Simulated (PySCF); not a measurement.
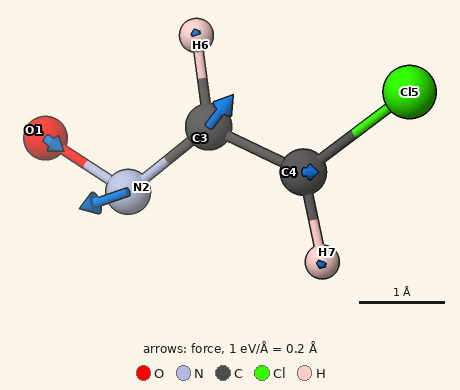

Starting geometry of C₂H₂ClNO with the computed forces as blue arrows. A ball-and-stick model, seen at a tilt.

The start comes from MMFF94s.

Computed with PBE0-D3(BJ)/def2-SVP geometry optimisation, gas phase in PySCF. 

Is this structure relaxed? If not, where do the atoms go?

Answer. It isn't relaxed: the largest force vector, on N2, is 3.48 eV/Å. The final displacements follow the starting forces only in part (cosine between the two patterns 0.32). O1 moves most after the best rigid fit: 0.12 Å. By element the largest moves are O 0.12 Å, H 0.11 Å, C 0.09 Å, Cl 0.09 Å, N 0.04 Å. Some distances before and after: N2–C3 1.331 → 1.411 Å, O1–N2 1.236 → 1.206 Å, C4–Cl5 1.715 → 1.698 Å, C4–H7 1.083 → 1.094 Å. Among the angles between lasting bonds that change: N2–C3–C4 121.1° → 115.3°, C4–C3–H6 120.0° → 125.4°, C3–C4–H7 124.7° → 119.9°. After 8 geometry steps the energy has fallen by 0.172 eV. Cost: 18 s on 1 thread of Arm Neoverse V2 (shared host).
